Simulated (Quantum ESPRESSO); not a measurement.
# Band extrema and thermoelectric coefficients of AlN (6H polytype, cell built by hand), part 5 of 7

Wanted: the gap, valleys, effective masses and constant-relaxation-time transport of AlN (6H polytype, cell built by hand).

Quantum ESPRESSO 7.5; DFT PBEsol, scalar-relativistic, plane waves, GBRV ultrasoft pseudopotentials.

So far, gap on the ground-state mesh (eV): step 2 (a first look on a coarse mesh) 3.67; step 3 (relaxing the structure) 3.80. The relaxed cell has a = 3.102, c = 15.116 Å (conventional setting).

**6. Bands along a path**

Eigenvalues along a path through the zone show the dispersion between the points of the mesh.

A path through the symmetry points, for the eye.

File bands.in:

```
 &control
  verbosity = 'high'
    calculation='bands',
    prefix='x',
    outdir='./tmp',
    pseudo_dir='./pseudo',
 /
 &system
  nbnd = 42
    ibrav=0,
    nat=12,
    ntyp=2,
    ecutwfc=45.0,
    ecutrho=270.0,
    occupations='fixed',
 /
 &electrons
  diago_full_acc = .true.
  diago_thr_init = 1.0d-9
    conv_thr=1.0d-12,
    mixing_beta=0.7,
    electron_maxstep=100,
 /
ATOMIC_SPECIES
 Al     26.9815  Al.upf
 N      14.0070  N.upf
CELL_PARAMETERS angstrom
     3.101973271    0.000000000    0.000000000
    -1.550986636    2.686387654    0.000000000
     0.000000000    0.000000000   15.116154036
ATOMIC_POSITIONS crystal
 Al     0.000000000   0.000000000   0.000127039
 Al     0.333333333   0.666666667   0.165897455
 Al     0.666666667   0.333333333   0.333041450
 Al     0.000000000   0.000000000   0.500127039
 Al     0.666666667   0.333333333   0.665897455
 Al     0.333333333   0.666666667   0.833041450
 N      0.000000000   0.000000000   0.125305106
 N      0.333333333   0.666666667   0.291759896
 N      0.666666667   0.333333333   0.458869054
 N      0.000000000   0.000000000   0.625305106
 N      0.666666667   0.333333333   0.791759896
 N      0.333333333   0.666666667   0.958869054
K_POINTS crystal
 75
   0.000000000  0.000000000  0.000000000 1
   0.062500000  0.000000000  0.000000000 1
   0.125000000  0.000000000  0.000000000 1
   0.187500000  0.000000000  0.000000000 1
   0.250000000  0.000000000  0.000000000 1
   0.312500000  0.000000000  0.000000000 1
   0.375000000  0.000000000  0.000000000 1
   0.437500000  0.000000000  0.000000000 1
      [... 67 more points cut here ...]
```

Started as:

```console
> OMP_NUM_THREADS=1 mpirun -n 4 pw.x -nk 4 -in bands.in > bands.out
```

What it wrote:

```text
[banner, memory and clock lines left out]
Program PWSCF v.7.5

     Atomic positions and unit cell read from directory:
     ./tmp/x.save/

     Message from routine setup:
     using ibrav=0 with symmetry is DISCOURAGED, use correct ibrav instead

     G-vector sticks info

     bravais-lattice index     =            0
     lattice parameter (alat)  =       5.8619  a.u.
     unit-cell volume          =     850.0503 (a.u.)^3
     number of atoms/cell      =           12
     number of atomic types    =            2
     number of electrons       =        48.00
     number of Kohn-Sham states=           42
     kinetic-energy cutoff     =      45.0000  Ry
     charge density cutoff     =     270.0000  Ry
     Exchange-correlation= SLA  PW   PSX  PSC
                           (   1   4  10   8   0   0   0)

     celldm(1)=   5.861880  celldm(2)=   0.000000  celldm(3)=   0.000000
     celldm(4)=   0.000000  celldm(5)=   0.000000  celldm(6)=   0.000000

     crystal axes: (cart. coord. in units of alat)
               a(1) = (   1.000000   0.000000   0.000000 )
               a(2) = (  -0.500000   0.866025   0.000000 )
               a(3) = (   0.000000   0.000000   4.873077 )

     reciprocal axes: (cart. coord. in units 2 pi/alat)
               b(1) = (  1.000000  0.577350 -0.000000 )
               b(2) = (  0.000000  1.154701  0.000000 )
               b(3) = (  0.000000 -0.000000  0.205209 )

     PseudoPot. # 1 for Al read from file:
     ./pseudo/Al.upf
     Pseudo is Ultrasoft + core correction, Zval =  3.0
     Using radial grid of  893 points,  3 beta functions with:
                l(1) =   0
                l(2) =   1
                l(3) =   2
     Q(r) pseudized with  8 coefficients,  rinner =    0.900   0.900   0.900
                                                       0.900   0.900

     PseudoPot. # 2 for N  read from file:
     ./pseudo/N.upf
     Pseudo is Ultrasoft + core correction, Zval =  5.0
     Using radial grid of  729 points,  4 beta functions with:
                l(1) =   0
                l(2) =   0
                l(3) =   1
                l(4) =   1
     Q(r) pseudized with  8 coefficients,  rinner =    0.900   0.900   0.900

     atomic species   valence    mass     pseudopotential
     Al                3.00    26.98150     Al( 1.00)
     N                 5.00    14.00700     N ( 1.00)

     12 Sym. Ops. (no inversion) found ( 6 have fractional translation)

   Cartesian axes

     site n.     atom                  positions (alat units)
         1        Al     tau(   1) = (   0.0000000   0.0000000   0.0006191  )
         2        Al     tau(   2) = (  -0.0000000   0.5773503   0.8084310  )
         3        Al     tau(   3) = (   0.5000000   0.2886751   1.6229366  )
         4        Al     tau(   4) = (   0.0000000   0.0000000   2.4371575  )
         5        Al     tau(   5) = (   0.5000000   0.2886751   3.2449695  )
         6        Al     tau(   6) = (  -0.0000000   0.5773503   4.0594750  )
         7        N      tau(   7) = (   0.0000000   0.0000000   0.6106214  )
         8        N      tau(   8) = (  -0.0000000   0.5773503   1.4217684  )
         9        N      tau(   9) = (   0.5000000   0.2886751   2.2361041  )
        10        N      tau(  10) = (   0.0000000   0.0000000   3.0471598  )
        11        N      tau(  11) = (   0.5000000   0.2886751   3.8583068  )
        12        N      tau(  12) = (  -0.0000000   0.5773503   4.6726426  )

   Crystallographic axes

     site n.     atom                  positions (cryst. coord.)
         1        Al     tau(   1) = (  0.0000000  0.0000000  0.0001270  )
         2        Al     tau(   2) = (  0.3333333  0.6666667  0.1658975  )
         3        Al     tau(   3) = (  0.6666667  0.3333333  0.3330415  )
         4        Al     tau(   4) = (  0.0000000  0.0000000  0.5001270  )
         5        Al     tau(   5) = (  0.6666667  0.3333333  0.6658975  )
         6        Al     tau(   6) = (  0.3333333  0.6666667  0.8330415  )
         7        N      tau(   7) = (  0.0000000  0.0000000  0.1253051  )
         8        N      tau(   8) = (  0.3333333  0.6666667  0.2917599  )
         9        N      tau(   9) = (  0.6666667  0.3333333  0.4588691  )
        10        N      tau(  10) = (  0.0000000  0.0000000  0.6253051  )
        11        N      tau(  11) = (  0.6666667  0.3333333  0.7917599  )
        12        N      tau(  12) = (  0.3333333  0.6666667  0.9588691  )

     number of k points=    75
                       cart. coord. in units 2pi/alat
        k(    1) = (   0.0000000   0.0000000   0.0000000), wk =   0.0266667
        k(    2) = (   0.0625000   0.0360844   0.0000000), wk =   0.0266667
        k(    3) = (   0.1250000   0.0721688   0.0000000), wk =   0.0266667
        k(    4) = (   0.1875000   0.1082532   0.0000000), wk =   0.0266667
        k(    5) = (   0.2500000   0.1443376   0.0000000), wk =   0.0266667
        k(    6) = (   0.3125000   0.1804220   0.0000000), wk =   0.0266667
        [...]

                       cryst. coord.
        k(    1) = (   0.0000000   0.0000000   0.0000000), wk =   0.0266667
        k(    2) = (   0.0625000   0.0000000   0.0000000), wk =   0.0266667
        k(    3) = (   0.1250000   0.0000000   0.0000000), wk =   0.0266667
        k(    4) = (   0.1875000   0.0000000   0.0000000), wk =   0.0266667
        k(    5) = (   0.2500000   0.0000000   0.0000000), wk =   0.0266667
        k(    6) = (   0.3125000  -0.0000000   0.0000000), wk =   0.0266667
        [...]

     Dense  grid:    63845 G-vectors     FFT dimensions: (  32,  32, 150)

     Smooth grid:    34693 G-vectors     FFT dimensions: (  25,  25, 128)

     Dynamical RAM for                 wfc:       2.78 MB

     Dynamical RAM for     wfc (w. buffer):       2.78 MB

     Dynamical RAM for           str. fact:       1.95 MB

     Dynamical RAM for           local pot:       0.00 MB

     Dynamical RAM for          nlocal pot:       6.74 MB

     Dynamical RAM for                qrad:       1.26 MB

     Dynamical RAM for          rho,v,vnew:       6.44 MB

     Dynamical RAM for           G-vectors:       3.92 MB

     Dynamical RAM for          h,s,v(r/c):       0.32 MB

     Dynamical RAM for          <psi|beta>:       0.07 MB

     Dynamical RAM for                 psi:       5.55 MB

     Dynamical RAM for                hpsi:       5.55 MB

     Dynamical RAM for                spsi:       5.55 MB

     Dynamical RAM for      wfcinit/wfcrot:       5.59 MB

     Dynamical RAM for           addusdens:      16.80 MB

     The potential is recalculated from file :
     ./tmp/x.save/charge-density

     Starting wfcs are   48 randomized atomic wfcs

     Band Structure Calculation
     Davidson diagonalization with overlap

     Computing kpt #:     1  of    19 on this pool

     Computing kpt #:     2  of    19 on this pool

     Computing kpt #:     3  of    19 on this pool

     Computing kpt #:     4  of    19 on this pool

     Computing kpt #:     5  of    19 on this pool

     Computing kpt #:     6  of    19 on this pool

     Computing kpt #:     7  of    19 on this pool

     Computing kpt #:     8  of    19 on this pool

     Computing kpt #:     9  of    19 on this pool

     Computing kpt #:    10  of    19 on this pool

     Computing kpt #:    11  of    19 on this pool

     Computing kpt #:    12  of    19 on this pool

     Computing kpt #:    13  of    19 on this pool

     Computing kpt #:    14  of    19 on this pool

     Computing kpt #:    15  of    19 on this pool

     Computing kpt #:    16  of    19 on this pool

     Computing kpt #:    17  of    19 on this pool

     Computing kpt #:    18  of    19 on this pool

     Computing kpt #:    19  of    19 on this pool

     ethr =  1.00E-09,  avg # of iterations = 38.2

     End of band structure calculation

          k = 0.0000 0.0000 0.0000 (  4345 PWs)   bands (ev):

    -8.1945  -7.8206  -7.7537  -6.7880  -6.7530  -6.0760   0.8572   2.1683
     2.2392   4.9210   4.9870   6.2260   6.2260   6.3156   6.3156   6.4023
     6.4023   6.6254   6.6254   6.6504   6.6504   6.7857   6.7857   6.8436
    10.8879  12.2511  12.3875  13.4931  13.7497  13.7880  16.6702  16.7468
    17.1686  17.7553  17.7553  17.9338  18.1067  18.1067  18.2740  18.3195
    18.3195  18.7899

          k = 0.0625 0.0361 0.0000 (  4339 PWs)   bands (ev):

    -8.1432  -7.7720  -7.7050  -6.7484  -6.7132  -6.0455   0.9182   2.2001
     2.2715   4.8579   4.9246   5.9848   6.1124   6.1498   6.1976   6.2591
     6.3399   6.4643   6.4983   6.5805   6.6008   6.6275   6.7810   6.8246
    11.1483  12.3971  12.5268  13.6483  13.9100  14.0005  16.2371  16.2706
    16.9812  17.7220  17.8891  17.9717  18.0252  18.2337  18.3323  18.4080
    18.4514  18.6678

          k = 0.1250 0.0722 0.0000 (  4329 PWs)   bands (ev):

    -7.9915  -7.6290  -7.5616  -6.6334  -6.5976  -5.9582   1.0995   2.2840
     2.3570   4.5998   4.6705   5.3785   5.6213   5.7052   5.8299   5.9600
     6.1079   6.1798   6.2100   6.3045   6.5223   6.5523   6.7497   6.7689
    11.7493  12.7122  12.8262  13.8756  14.1848  14.5194  15.4762  15.6852
    16.5899  17.2118  17.7640  18.0672  18.1679  18.2633  18.3125  18.5812
    18.6283  18.6957

          k = 0.1875 0.1083 0.0000 (  4335 PWs)   bands (ev):

    -7.7470  -7.4000  -7.3319  -6.4541  -6.4175  -5.8270   1.3952   2.3746
     2.4506   4.0430   4.1265   4.5915   4.9949   5.0896   5.1795   5.7172
     5.9027   5.9680   5.9824   6.0792   6.3965   6.4292   6.6737   6.6774
    12.4245  12.8840  12.9782  13.6366  13.9908  14.8604  15.2409  15.6726
    16.3676  16.9566  17.4365  17.7063  17.8727  18.1210  18.3185  18.6472
    18.7680  18.9993

     [... levels at further points cut ...]
          k = 0.3333 0.5774 0.0000 (  4314 PWs)   bands (ev):

    -5.6629  -5.6629  -5.5886  -5.5878  -5.5613  -5.5613   2.0659   2.0675
     2.0675   2.3998   2.5985   2.5985   2.7779   2.7779   3.0479   3.8050
     3.9203   3.9203   4.9426   4.9426   5.1218   5.6855   5.7977   5.7977
    12.4482  12.4482  12.7014  13.1404  14.2515  14.2515  15.3374  15.3374
    16.7279  16.7647  16.8838  16.8838  18.4188  18.4188  18.6177  18.8555
    18.8555  19.1030

     XML data file, pseudopotentials, collected wavefunctions
```

It took 44 s on 4 MPI ranks of Arm Neoverse V1, shared host; peak memory 0.08 GiB.

Electronic bands along the path, in eV, zero at the Fermi or highest occupied level of the dense run; v1 is the highest filled band, c1 the lowest empty one:

```
    point     v4     v3     v2     v1    c1    c2    c3    c4
        Γ  -0.19  -0.06  -0.06   0.00  4.04  5.41  5.54  6.65
        M  -0.98  -0.94  -0.81  -0.56  3.68  4.13  5.44  5.60
        K  -1.72  -1.16  -1.05  -1.05  5.61  5.61  5.86  6.30
        Γ  -0.19  -0.06  -0.06   0.00  4.04  5.41  5.54  6.65
        A  -0.10  -0.10  -0.10  -0.10  4.54  4.54  6.29  6.29
        L  -0.91  -0.91  -0.67  -0.67  3.85  3.85  5.62  5.62
        H  -1.41  -1.41  -1.14  -1.14  5.64  5.64  6.07  6.07
        A  -0.10  -0.10  -0.10  -0.10  4.54  4.54  6.29  6.29
jump to L  -0.91  -0.91  -0.67  -0.67  3.85  3.85  5.62  5.62
        M  -0.98  -0.94  -0.81  -0.56  3.68  4.13  5.44  5.60
jump to H  -1.41  -1.41  -1.14  -1.14  5.64  5.64  6.07  6.07
        K  -1.72  -1.16  -1.05  -1.05  5.61  5.61  5.86  6.30
```

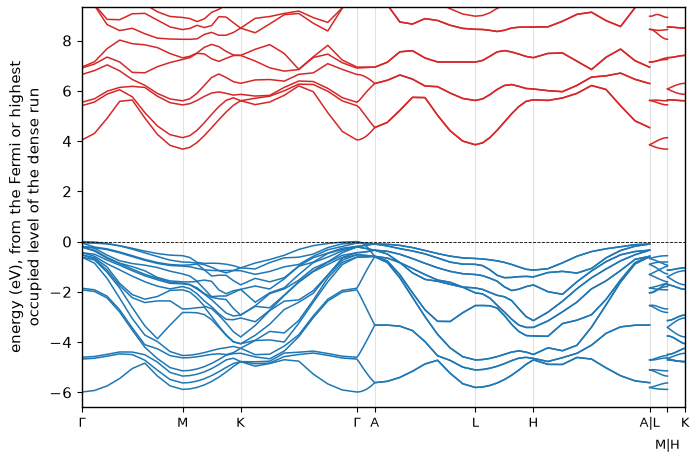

Electronic bands along the path; lines of filled and empty bands in two colours.

The path shows an indirect gap of 3.68 eV (valence top at Γ, conduction bottom at M). The least direct gap is 4.04 eV.

(Part 5 of 7 ends here.)

[Launcher and loader lines and one remark on files are left out of these logs.]

[Logs are printed without paths, hosts, clocks, repeated set-up lines and the standing remarks that a program may print on its own settings, such as how far it seeks lower states.]

[Hosts, paths, dates, database ids (printed as entryN), source tags and the programs' standing remarks are cut or masked in the printed files.]
